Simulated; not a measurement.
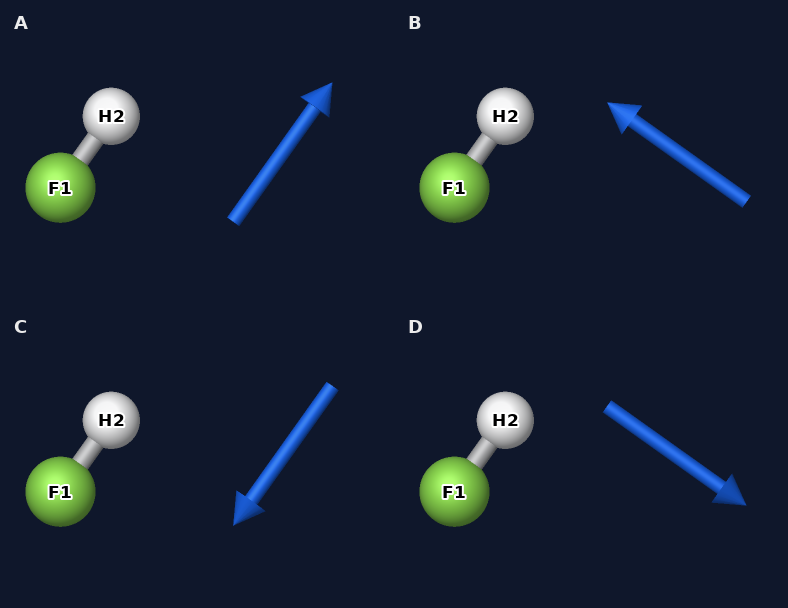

The same molecule four times, each with an arrow. The geometry was computed by an optimisation with PBE0-D4/def2-TZVP. Method: RKS PBE0-D4/def2-TZVP.

Which arrow points along the dipole moment, from the negative to the positive end?

Answer. A. The dipole moment is 1.93 D; it points from the side of F1 to the side of H2 (the outermost atoms at the two ends).

Run time: the PBE0-D4/def2-TZVP vibrational analysis behind this (2 atoms in its input) took 0.45 s on 4 threads of AMD EPYC 9R45. The host was shared, so the time is rough. The program was a development build.
